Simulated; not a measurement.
# Run report: WO3, geometry relaxation

WO3, computed with CCSD/LANL2DZ, RHF, core potentials LANL2DZ.

The atoms were displaced at random from an optimised geometry.

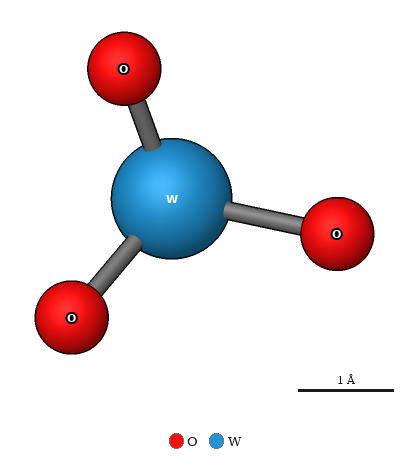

*The starting structure (ball-and-stick view, seen on its broad side). Sticks mark near contacts.*

The input:
```yaml
basis:
  gaussian:
    orbitals: LANL2DZ.json
crystal:
  periodic: [false, false, false]
  atoms:
    - {symbol: O, position_ang: [-0.211645, 0.222207, 1.506432]}
    - {symbol: W, position_ang: [-0.378485, -0.309023, 0.021382]}
    - {symbol: O, position_ang: [1.127002, -1.168060, -0.348978]}
    - {symbol: O, position_ang: [-0.439398, 1.174051, -1.156628]}
correlation:
  method: ccsd
scf:
  omitted_lower_state_checks: [cluster_reference]
relax: {}
```

Hardware: 1 thread of Arm Neoverse V1, 24 GiB of memory available, shared host.

Run as:
```bash
dft run job.yaml --threads 1 --pin off --max-ram 2610MiB --events-out events.jsonl --progress --plain --runs-dir runs
```

Log:
```
The last accepted step is kept in runs//last_step.txt (removed where the run ends without a failure and the disk answers)
Functional definition: HF
  name "HF"
  exchange = exact_x
  correlation = 0
these checks for a lower state are left out or cut short: cluster_reference
794 factors; integrals over basis functions are off by at most 1.8e-5 eV
mean field evaluation 1: about -7916.2630 eV, gradient 8.4e1 eV
mean field evaluation 2: about -7916.3971 eV, gradient 8.4e1 eV
mean field evaluation 4: about -7932.0121 eV, gradient 3.2e1 eV
mean field evaluation 8: about -7934.5345 eV, gradient 1.4e0 eV
mean field evaluation 16: about -7934.5905 eV, gradient 2.2e-6 eV
mean field evaluation 32: about -7925.3336 eV, gradient 1.4e1 eV
mean field -7934.59048381 eV, -291.5908220216 hartree, gradient 1.9e-6 eV, S^2 0.000000; 0 other end points of the search recorded, 0 dependent functions left out; unrestricted orbitals would lower it
3 core orbitals not correlated: weight in the atoms' cores, before any rotation towards them, 1.000 or more for the frozen orbitals, at most 0.000 for the correlated occupied ones
reference -7934.59048381 eV, -291.5908220216 hartree; 16, 16 occupied and 30, 30 virtual orbitals, 794 factors
second order -19.66823830 eV of doubles, -0.00000000 eV of singles
cycle   1  -14.44714008 eV  change     5.2e0 eV  update   3.6e-1
cycle   2  -16.48391338 eV  change    -2.0e0 eV  update   2.6e-1
cycle   3  -16.76907049 eV  change   -2.9e-1 eV  update   4.5e-2
cycle   4  -16.82737561 eV  change   -5.8e-2 eV  update   2.4e-2
cycle   5  -16.81825270 eV  change    9.1e-3 eV  update   1.3e-2
cycle   6  -16.84314640 eV  change   -2.5e-2 eV  update   7.5e-3
cycle   7  -16.83986103 eV  change    3.3e-3 eV  update   4.8e-3
cycle   8  -16.82911484 eV  change    1.1e-2 eV  update   2.9e-3
cycle   9  -16.83081679 eV  change   -1.7e-3 eV  update   1.5e-3
cycle  10  -16.83274859 eV  change   -1.9e-3 eV  update   9.7e-4
cycle  11  -16.83317677 eV  change   -4.3e-4 eV  update   6.3e-4
cycle  12  -16.83284170 eV  change    3.4e-4 eV  update   4.0e-4
cycle  13  -16.83350826 eV  change   -6.7e-4 eV  update   2.3e-4
cycle  14  -16.83309154 eV  change    4.2e-4 eV  update   1.5e-4
cycle  15  -16.83296957 eV  change    1.2e-4 eV  update   8.2e-5
cycle  16  -16.83317682 eV  change   -2.1e-4 eV  update   4.1e-5
cycle  17  -16.83318594 eV  change   -9.1e-6 eV  update   3.3e-5
cycle  18  -16.83318163 eV  change    4.3e-6 eV  update   1.8e-5
cycle  19  -16.83318864 eV  change   -7.0e-6 eV  update   1.5e-5
cycle  20  -16.83318865 eV  change   -6.5e-9 eV  update   1.1e-5
cycle  21  -16.83317358 eV  change    1.5e-5 eV  update   8.2e-6
cycle  22  -16.83317634 eV  change   -2.8e-6 eV  update   4.9e-6
cycle  23  -16.83317552 eV  change    8.2e-7 eV  update   2.8e-6
cycle  24  -16.83317281 eV  change    2.7e-6 eV  update   1.1e-6
WARN: the results are in doubt because among natural orbitals full CI differs from the method by -0.129 eV
the calculation of the forces begins
WARN: the results are in doubt because the forces depend on a large response of the orbitals (multiplier 0.020) and may be wrong
relax step   1: F+E_penalty+E_count = -7951.42365663 eV  Δ(F+E_penalty+E_count) = +0.000e0 eV  max|allowed force component| = 1.367e1 eV/Å  Δτ_max = 0.0000 Å  (121 SCF iters, accepted)
these checks for a lower state are left out or cut short: starts, cluster_reference, orbital_swaps, neighbouring_geometries, increment
794 factors; integrals over basis functions are off by at most 1.8e-5 eV
mean field -7935.63995241 eV, -291.6293892810 hartree, gradient 3.4e-6 eV, S^2 0.000000; 0 other end points of the search recorded, 0 dependent functions left out; unrestricted orbitals would lower it
3 core orbitals not correlated: weight in the atoms' cores, before any rotation towards them, 1.000 or more for the frozen orbitals, at most 0.000 for the correlated occupied ones
reference -7935.63995241 eV, -291.6293892810 hartree; 16, 16 occupied and 30, 30 virtual orbitals, 794 factors
second order -19.89899951 eV of doubles, -0.00000000 eV of singles
cycle   1  -14.42010483 eV  change     5.5e0 eV  update   3.6e-1
cycle   2  -16.57767407 eV  change    -2.2e0 eV  update   2.6e-1
cycle   3  -16.87258944 eV  change   -2.9e-1 eV  update   3.9e-2
cycle   4  -16.88689935 eV  change   -1.4e-2 eV  update   2.1e-2
cycle   5  -16.89582225 eV  change   -8.9e-3 eV  update   1.1e-2
cycle   6  -16.92012431 eV  change   -2.4e-2 eV  update   6.5e-3
cycle   7  -16.91197084 eV  change    8.2e-3 eV  update   3.7e-3
cycle   8  -16.90436562 eV  change    7.6e-3 eV  update   2.0e-3
cycle   9  -16.90631294 eV  change   -1.9e-3 eV  update   9.5e-4
cycle  10  -16.90778097 eV  change   -1.5e-3 eV  update   4.9e-4
cycle  11  -16.90762679 eV  change    1.5e-4 eV  update   2.9e-4
cycle  12  -16.90763289 eV  change   -6.1e-6 eV  update   1.5e-4
cycle  13  -16.90793697 eV  change   -3.0e-4 eV  update   7.4e-5
cycle  14  -16.90784045 eV  change    9.7e-5 eV  update   5.1e-5
cycle  15  -16.90779164 eV  change    4.9e-5 eV  update   3.6e-5
cycle  16  -16.90786284 eV  change   -7.1e-5 eV  update   2.2e-5
cycle  17  -16.90786660 eV  change   -3.8e-6 eV  update   1.4e-5
cycle  18  -16.90784862 eV  change    1.8e-5 eV  update   6.3e-6
cycle  19  -16.90785492 eV  change   -6.3e-6 eV  update   3.7e-6
cycle  20  -16.90785515 eV  change   -2.3e-7 eV  update   1.3e-6
the calculation of the forces begins
WARN: the results are in doubt because the forces depend on a large response of the orbitals (multiplier 0.015) and may be wrong
relax step   2: F+E_penalty+E_count = -7952.54780756 eV  Δ(F+E_penalty+E_count) = -1.124e0 eV  max|allowed force component| = 1.791e0 eV/Å  Δτ_max = 0.0984 Å  (67 SCF iters, accepted)
these checks for a lower state are left out or cut short: starts, cluster_reference, orbital_swaps, neighbouring_geometries, increment
794 factors; integrals over basis functions are off by at most 1.8e-5 eV
mean field evaluation 64: about -7935.6634 eV, gradient 2.0e-3 eV
mean field -7935.66340384 eV, -291.6302511053 hartree, gradient 3.1e-6 eV, S^2 0.000000; 0 other end points of the search recorded, 0 dependent functions left out; unrestricted orbitals would lower it
3 core orbitals not correlated: weight in the atoms' cores, before any rotation towards them, 1.000 or more for the frozen orbitals, at most 0.000 for the correlated occupied ones
reference -7935.66340384 eV, -291.6302511053 hartree; 16, 16 occupied and 30, 30 virtual orbitals, 794 factors
second order -19.99484501 eV of doubles, -0.00000000 eV of singles
cycle   1  -14.41898564 eV  change     5.6e0 eV  update   3.7e-1
cycle   2  -16.62068691 eV  change    -2.2e0 eV  update   2.7e-1
cycle   3  -16.91968889 eV  change   -3.0e-1 eV  update   3.9e-2
cycle   4  -16.93010611 eV  change   -1.0e-2 eV  update   2.1e-2
cycle   5  -16.94278120 eV  change   -1.3e-2 eV  update   1.0e-2
cycle   6  -16.96544021 eV  change   -2.3e-2 eV  update   6.0e-3
cycle   7  -16.95334866 eV  change    1.2e-2 eV  update   3.3e-3
cycle   8  -16.95017536 eV  change    3.2e-3 eV  update   1.3e-3
cycle   9  -16.95316108 eV  change   -3.0e-3 eV  update   7.3e-4
cycle  10  -16.95354739 eV  change   -3.9e-4 eV  update   3.5e-4
cycle  11  -16.95317583 eV  change    3.7e-4 eV  update   1.5e-4
cycle  12  -16.95337202 eV  change   -2.0e-4 eV  update   8.9e-5
cycle  13  -16.95348607 eV  change   -1.1e-4 eV  update   3.1e-5
cycle  14  -16.95345060 eV  change    3.5e-5 eV  update   1.7e-5
cycle  15  -16.95344658 eV  change    4.0e-6 eV  update   6.9e-6
cycle  16  -16.95346205 eV  change   -1.5e-5 eV  update   3.1e-6
the calculation of the forces begins
WARN: the results are in doubt because the forces depend on a large response of the orbitals (multiplier 0.015) and may be wrong
relax step   3: F+E_penalty+E_count = -7952.61686589 eV  Δ(F+E_penalty+E_count) = -6.906e-2 eV  max|allowed force component| = 3.233e-2 eV/Å  Δτ_max = 0.0615 Å  (60 SCF iters, accepted)
these checks for a lower state are left out or cut short: starts, cluster_reference, orbital_swaps, neighbouring_geometries, increment
794 factors; integrals over basis functions are off by at most 1.8e-5 eV
mean field -7935.66816324 eV, -291.6304260100 hartree, gradient 3.0e-6 eV, S^2 0.000000; 0 other end points of the search recorded, 0 dependent functions left out; unrestricted orbitals would lower it
3 core orbitals not correlated: weight in the atoms' cores, before any rotation towards them, 1.000 or more for the frozen orbitals, at most 0.000 for the correlated occupied ones
reference -7935.66816324 eV, -291.6304260100 hartree; 16, 16 occupied and 30, 30 virtual orbitals, 794 factors
second order -19.98582594 eV of doubles, -0.00000000 eV of singles
cycle   1  -14.41881067 eV  change     5.6e0 eV  update   3.7e-1
cycle   2  -16.61640498 eV  change    -2.2e0 eV  update   2.7e-1
cycle   3  -16.91503125 eV  change   -3.0e-1 eV  update   3.9e-2
cycle   4  -16.92544932 eV  change   -1.0e-2 eV  update   2.1e-2
cycle   5  -16.93810762 eV  change   -1.3e-2 eV  update   1.0e-2
cycle   6  -16.96070491 eV  change   -2.3e-2 eV  update   6.0e-3
cycle   7  -16.94858360 eV  change    1.2e-2 eV  update   3.3e-3
cycle   8  -16.94542942 eV  change    3.2e-3 eV  update   1.3e-3
cycle   9  -16.94843656 eV  change   -3.0e-3 eV  update   7.3e-4
cycle  10  -16.94881996 eV  change   -3.8e-4 eV  update   3.6e-4
cycle  11  -16.94843715 eV  change    3.8e-4 eV  update   1.5e-4
cycle  12  -16.94865606 eV  change   -2.2e-4 eV  update   8.7e-5
cycle  13  -16.94874703 eV  change   -9.1e-5 eV  update   3.1e-5
cycle  14  -16.94871065 eV  change    3.6e-5 eV  update   1.7e-5
cycle  15  -16.94871422 eV  change   -3.6e-6 eV  update   6.0e-6
cycle  16  -16.94872888 eV  change   -1.5e-5 eV  update   3.0e-6
the calculation of the forces begins
WARN: the results are in doubt because the forces depend on a large response of the orbitals (multiplier 0.015) and may be wrong
relax step   4: F+E_penalty+E_count = -7952.61689212 eV  Δ(F+E_penalty+E_count) = -2.623e-5 eV  max|allowed force component| = 3.171e-3 eV/Å  Δτ_max = 0.0013 Å  (59 SCF iters, accepted)
these checks for a lower state are left out or cut short: cluster_reference
794 factors; integrals over basis functions are off by at most 1.8e-5 eV
mean field evaluation 96: about -7935.5775 eV, gradient 2.7e0 eV
mean field evaluation 128: about -7925.7511 eV, gradient 1.0e1 eV
mean field -7935.66816324 eV, -291.6304260100 hartree, gradient 3.0e-6 eV, S^2 0.000000; 1 other end points of the search recorded, 0 dependent functions left out; unrestricted orbitals would lower it
3 core orbitals not correlated: weight in the atoms' cores, before any rotation towards them, 1.000 or more for the frozen orbitals, at most 0.000 for the correlated occupied ones
reference -7935.66816324 eV, -291.6304260100 hartree; 16, 16 occupied and 30, 30 virtual orbitals, 794 factors
second order -19.98582594 eV of doubles, -0.00000000 eV of singles
cycle   1  -14.41881029 eV  change     5.6e0 eV  update   3.7e-1
cycle   2  -16.61640497 eV  change    -2.2e0 eV  update   2.7e-1
cycle   3  -16.91503144 eV  change   -3.0e-1 eV  update   3.9e-2
cycle   4  -16.92544927 eV  change   -1.0e-2 eV  update   2.1e-2
cycle   5  -16.93810774 eV  change   -1.3e-2 eV  update   1.0e-2
cycle   6  -16.96070462 eV  change   -2.3e-2 eV  update   6.0e-3
cycle   7  -16.94858424 eV  change    1.2e-2 eV  update   3.3e-3
cycle   8  -16.94542933 eV  change    3.2e-3 eV  update   1.3e-3
cycle   9  -16.94843680 eV  change   -3.0e-3 eV  update   7.3e-4
cycle  10  -16.94881943 eV  change   -3.8e-4 eV  update   3.6e-4
cycle  11  -16.94843729 eV  change    3.8e-4 eV  update   1.5e-4
cycle  12  -16.94865591 eV  change   -2.2e-4 eV  update   8.7e-5
cycle  13  -16.94874641 eV  change   -9.1e-5 eV  update   3.1e-5
cycle  14  -16.94871049 eV  change    3.6e-5 eV  update   1.7e-5
cycle  15  -16.94871411 eV  change   -3.6e-6 eV  update   6.0e-6
cycle  16  -16.94872879 eV  change   -1.5e-5 eV  update   3.0e-6
```

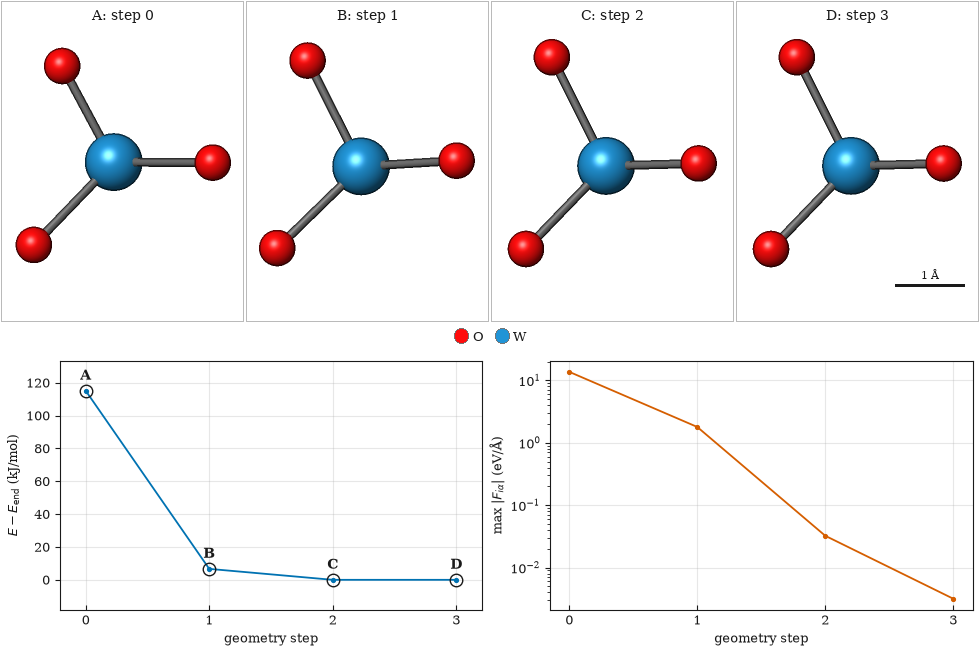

*Frames of the relaxation (ball-and-stick view, seen at a tilt) above the curves, on which the letters mark them (the first geometry is step 0 here and step 1 in the log).*

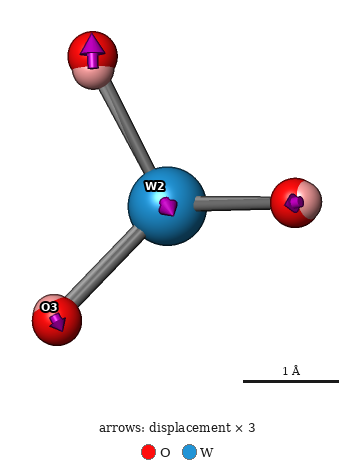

*Start (faint) and end (solid) with the displacements as pink arrows, magnified 3 times (ball-and-stick view, seen at a tilt). The two geometries are laid on each other by the best rigid fit.*

After 3 geometry steps the energy has fallen by 115.1 kJ/mol. Largest force component: 14 eV/Å at the start, 0.0032 eV/Å at the end. O1 moves most after the best rigid fit: 0.13 Å. By element the largest moves are O 0.13 Å, W 0.08 Å. Among the contacts that change: O1–W2 1.586 → 1.764 Å, W2–O4 1.895 → 1.764 Å, W2–O3 1.772 → 1.764 Å. Among the angles that change: O1–W2–O3 105.6° → 108.3°. (Atoms are counted from 1 in the order of the input.)

```
the calculation of the forces begins
WARN: the results are in doubt because the forces depend on a large response of the orbitals (multiplier 0.015) and may be wrong
Total energy: -7952.61689203 eV, -292.2532803049 hartree
Atom 0 at    -0.258588     0.283411     1.611051 Å, force     0.001430     0.000982     0.000284 eV/Å
Atom 1 at    -0.349102    -0.291595    -0.053878 Å, force    -0.003171    -0.002585    -0.001827 eV/Å
Atom 2 at     1.129605    -1.183117    -0.413677 Å, force     0.000907     0.000781     0.000807 eV/Å
Atom 3 at    -0.424441     1.110476    -1.121288 Å, force     0.000834     0.000822     0.000736 eV/Å
Dipole moment:    -0.999061    -0.726000    -0.159050 e Å
In doubt: the forces depend on a large response of the orbitals (multiplier 0.015) and may be wrong
Checks for a lower state left out: cluster_reference
```

Trajectory as extended XYZ (Å, eV, eV/Å), 4 frames, from step=1 to step=4:
```
4
Properties=species:S:1:pos:R:3:forces:R:3 step=1 energy=-7951.42366
O    -0.2116    0.2222    1.5064    1.1306   4.2240  11.3463
W    -0.3785   -0.3090    0.0214   -0.8570  -1.5228 -13.6750
O     1.1270   -1.1681   -0.3490   -0.1862  -0.1522   0.0637
O    -0.4394    1.1741   -1.1566   -0.0875  -2.5489   2.2649
4
Properties=species:S:1:pos:R:3:forces:R:3 step=2 energy=-7952.54781
O    -0.2410    0.2679    1.5651    0.0069   0.6056   1.7302
W    -0.3361   -0.2849   -0.0641   -0.1253  -0.2005  -1.7906
O     1.1406   -1.2191   -0.3644   -0.1747   0.2982  -0.2495
O    -0.4660    1.1553   -1.1143    0.2932  -0.7033   0.3099
4
Properties=species:S:1:pos:R:3:forces:R:3 step=3 energy=-7952.61687
O    -0.2580    0.2836    1.6103   -0.0059  -0.0062  -0.0083
W    -0.3501   -0.2923   -0.0543    0.0323   0.0156  -0.0026
O     1.1300   -1.1831   -0.4131   -0.0255   0.0115   0.0012
O    -0.4244    1.1110   -1.1208   -0.0009  -0.0208   0.0097
4
Properties=species:S:1:pos:R:3:forces:R:3 step=4 energy=-7952.61689
O    -0.2586    0.2834    1.6111    0.0014   0.0010   0.0003
W    -0.3491   -0.2916   -0.0539   -0.0032  -0.0026  -0.0018
O     1.1296   -1.1831   -0.4137    0.0009   0.0008   0.0008
O    -0.4244    1.1105   -1.1213    0.0008   0.0008   0.0007
```

Summary:

```csv
quantity,value
outcome,converged
total energy,−292.253280 hartree
SCF energy,−291.630426 hartree
MP2 energy,−292.364892 hartree
CCSD energy,−292.253280 hartree
correlation energy,−0.622854 hartree
basis functions,49
largest force,0.004 eV/Å
T1 diagnostic,0.030
SCF solution under orbital rotations,stable within restricted orbitals
wall time,28 s
peak memory,0.17 GiB
```
